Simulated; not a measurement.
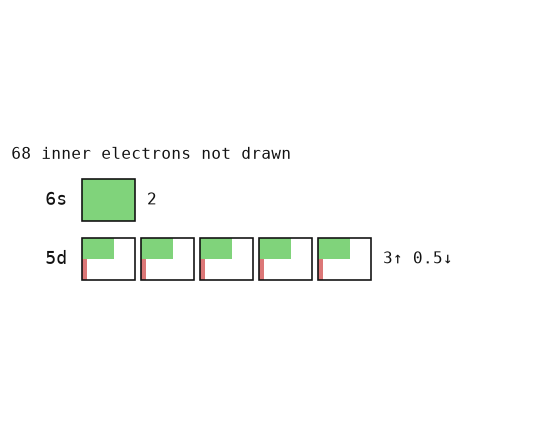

*The outer shells as the input fills them: a box for each of the 2l + 1 orbitals, shaded by the share of the shell that is filled, up spin in the upper half and down spin in the lower, with the electron count at the right.*

## W (charge +0.5): atomic calculation

System: W (charge +0.5), configuration [Xe] 4f14 6s2 5d3 5d0.5.
Method: scalar-relativistic Kohn-Sham, SCAN, spin-polarised, spherical densities, finite nucleus (a radial solver).

## The input
```
Z 74
configuration [Xe] 4f14 6s2 5d3 5d0.5
relativity scalar-relativistic
functional scan,scan
spin polarised
nucleus finite rms 5.3658 fm
c 137.035999084
```

Energies in input and log are in hartree, lengths in bohr (the nuclear radius in fm).

Hardware: 1 CPU thread, shared host.

## The program's output
```
1s      1   1.0000       -2556.47109370
2s      1   1.0000        -442.36201608
2p      1   3.0000        -386.78066156
3s      1   1.0000        -102.44333386
3p      1   3.0000         -85.87903790
3d      1   5.0000         -66.79441758
4s      1   1.0000         -21.47888255
4p      1   3.0000         -16.02023147
4d      1   5.0000          -9.07826841
4f      1   7.0000          -1.42187873
5s      1   1.0000          -3.13863586
5p      1   3.0000          -1.80356152
6s      1   1.0000          -0.37859335
5d      1   3.0000          -0.35014612
1s      2   1.0000       -2556.47090993
2s      2   1.0000        -442.35906184
2p      2   3.0000        -386.77777680
3s      2   1.0000        -102.44267219
3p      2   3.0000         -85.87807144
3d      2   5.0000         -66.79202196
4s      2   1.0000         -21.47380475
4p      2   3.0000         -16.01521790
4d      2   5.0000          -9.07189855
4f      2   7.0000          -1.41038383
5s      2   1.0000          -3.09283209
5p      2   3.0000          -1.74954365
6s      2   1.0000          -0.33212190
5d      2   0.5000          -0.28137976
Etot -16142.332538078439
Ekin 17781.47637667686
Encl -39894.64356688273
Eh 6294.718903403916
Exc -323.8842512764798
err 0.0015168461324035942
it 170
```

## Outcome

- outcome: not converged
- total energy: −16142.3325 hartree
- kinetic energy: 17781.4764 hartree
- electron–nucleus energy: −39894.6436 hartree
- Hartree energy: 6294.7189 hartree
- exchange–correlation energy: −323.884251 hartree
- SCF iterations: 170
- wall time: 4.3 s

## Diagnosis

The run did not meet its convergence test in 170 iterations, so its last values are not results.
